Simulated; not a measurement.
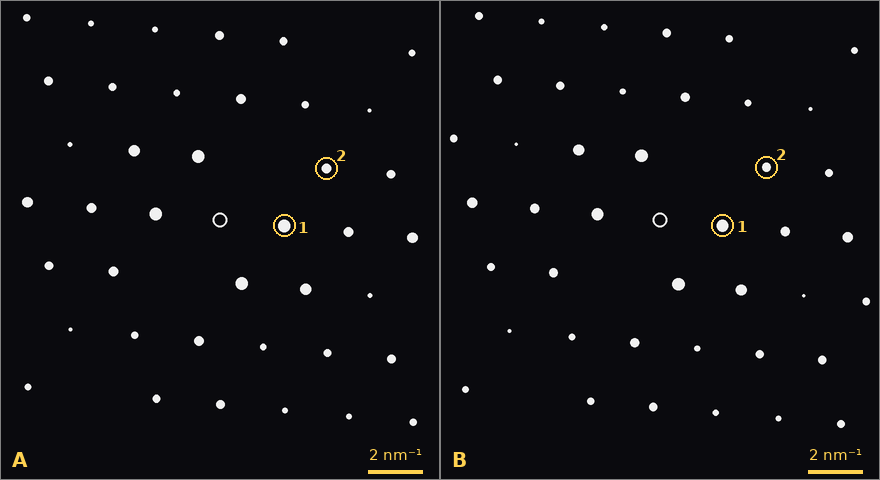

Kinematic electron diffraction patterns (120 kV, B = 0.5 Å², same scale) along [111] of the run's own cell, for the start and the end of one relaxation of BiP2 with DFT PBE, scalar-relativistic, plane waves, PAW. k mesh 8×8×6. The start is a generated model structure, and the relaxation ends in the nearest stationary point of its symmetry, not necessarily the ground state. Spot 1 is 0 -1 1 and spot 2 is 1 -2 1 in both.

Start structure:

```yaml
crystal:
  lattice:
    - [5.12580, 0.00000, 0.00000]
    - [0.00000, 5.48682, 0.00000]
    - [0.00000, 0.00000, 6.38703]
  atoms:
    - { symbol: Bi, position: [0.75000, 0.00000, 0.34957] }
    - { symbol: Bi, position: [0.25000, 0.00000, 0.65043] }
    - { symbol: P, position: [0.75000, 0.30456, 0.01004] }
    - { symbol: P, position: [0.75000, 0.69544, 0.01004] }
    - { symbol: P, position: [0.25000, 0.30456, 0.98996] }
    - { symbol: P, position: [0.25000, 0.69544, 0.98996] }
```

Which pattern belongs to the start structure, and which to the relaxed one?

A is the start: its cell gives d(1) = 4.162 Å, d(2) = 2.262 Å and an angle of 31.1°. B is the relaxed structure, with d(1) = 4.268 Å (+2.5 %), d(2) = 2.256 Å (-0.2 %) and 31.6°.

Summarise the relaxation behind the change.

The volume changed by +3.0 % to 30.85 Å³ an atom; with the mean shift removed, the atoms moved by up to 0.12 Å relative to the cell; the space group stayed Pmma (No. 51); the free energy fell by 16 meV an atom. Relaxed cell: a = 4.953 Å, b = 5.457 Å, c = 6.849 Å, α = 90.00°, β = 90.00°, γ = 90.00°.

Timing: the PBE cell relaxation behind this (6 atoms in its input) needed 6 min (wall time) on one thread of Arm Neoverse V1, with a peak memory of 0.7 GiB. Launch command: `dft run input.yaml --threads 1 --pin off --max-ram 2560MiB --backend cpu --events-out ev --progress --plain --runs-dir out`. The host was shared with other jobs. The program was a development build.
